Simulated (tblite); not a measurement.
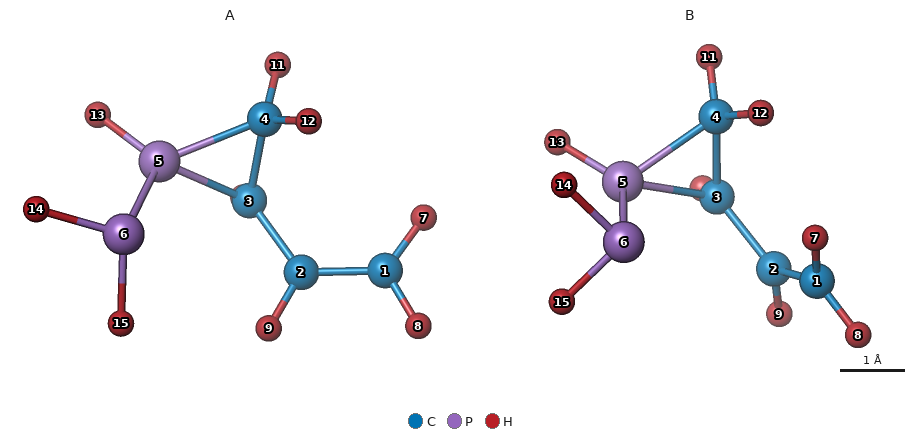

Two geometries of C4H9P2 (charge +1), drawn at one scale. One is the start of a relaxation, the other its converged end. A ball-and-stick model, seen at a tilt.

The calculation used tblite, GFN2-xTB geometry optimisation, gas phase. 

Question: Which of the two is the end point?

Answer: Structure B is the relaxed one. The energy falls by 0.943 eV in 171 geometry steps. The largest move after the best rigid fit is that of an H atom, 2.06 Å. Largest moves by element: H 2.06 Å, C 0.72 Å, P 0.67 Å. Near-neighbour distances that change, for instance: H–P 1.474 → 1.404 Å, C–P 1.785 → 1.853 Å, C–H 1.112 → 1.084 Å, P–P 2.133 → 2.161 Å. Bond angles that change, for instance: P–P–H 108.5° → 93.4°, P–P–H 106.8° → 92.7°, H–P–H 107.0° → 93.5°. Groups turn about C–C by about 75°.
